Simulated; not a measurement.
# States layer by layer in Sc/W(110)

The density of states of Sc/W(110), projected onto the atoms of each layer (PBE-D3(BJ), 6 × 6 k-points in the plane). Symbols along the top name the layers, the dashed line is the Fermi level. The brightest or darkest 1 % of values share one colour.

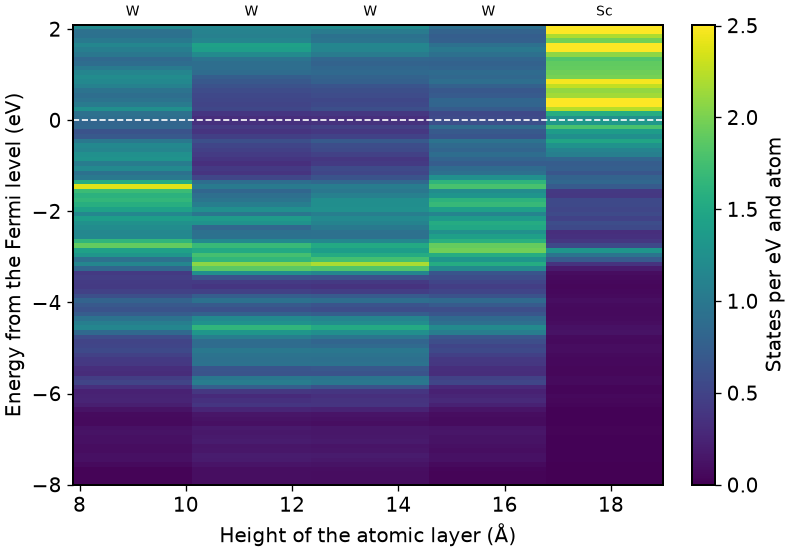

Within 1 eV of the Fermi level the Sc layer at 17.9 Å has the most states, 1.67 per eV and atom, and the W layer at 11.2 Å the fewest, 0.49. There is one Sc atom to 14.1 Å² of surface. Sc sits on the upper face alone. The lower face is bare. Only some of the empty bands were computed, so the map stops below the last of them and may lack states near its top. Spin–orbit coupling is left out.

Cost of the run (relaxation of atoms and DOS, PBE-D3(BJ), ScW8, 18 atoms, k-mesh 6×6×1, cutoff 420 eV): 7.1 min of wall time on 4 threads of Arm Neoverse V2, shared host.
